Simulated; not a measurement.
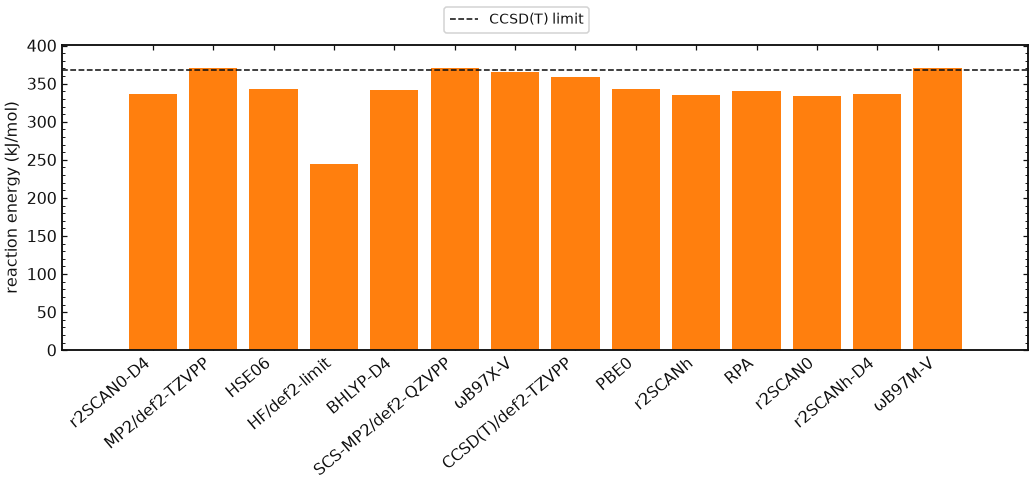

Electronic reaction energy of CH₆AlFSi ([F][AlH][CH2][SiH3]) → AlHF ([F][AlH]) [doublet] + CH₅Si ([CH2][SiH3]) [doublet] (SMILES in brackets) at several levels (functionals in def2-TZVPP unless a basis is named), isolated molecules at PBE0-D4 triple-zeta geometries, minima by their frequencies, no zero-point or thermal terms. The line is frozen-core CCSD(T) at the basis limit (MP2 extrapolated from triple and quadruple zeta, plus CCSD(T) less MP2 in a smaller set). RPA holds a correlation term that converges slowly with the basis, so part of the distance to the limit is basis error. No dispersion term is added to HSE06, PBE0, r2SCANh and r2SCAN0. The distance of MP2/def2-TZVPP, SCS-MP2/def2-QZVPP and CCSD(T)/def2-TZVPP to the limit includes basis error. The limit lies 8.9 kJ/mol from CCSD(T)/def2-TZVPP, so the line itself is uncertain by a part of that.

> What range do the values span, the line included?

From 244.8 kJ/mol (HF/def2-limit) to 371.2 kJ/mol (SCS-MP2/def2-QZVPP).

> Which level comes closest to the line (CCSD(T) limit), and which misses most?

Closest ωB97X-V (365.6 kJ/mol), against 367.4 kJ/mol; farthest HF/def2-limit (244.8 kJ/mol).

Caveats: one conformer of each flexible molecule.
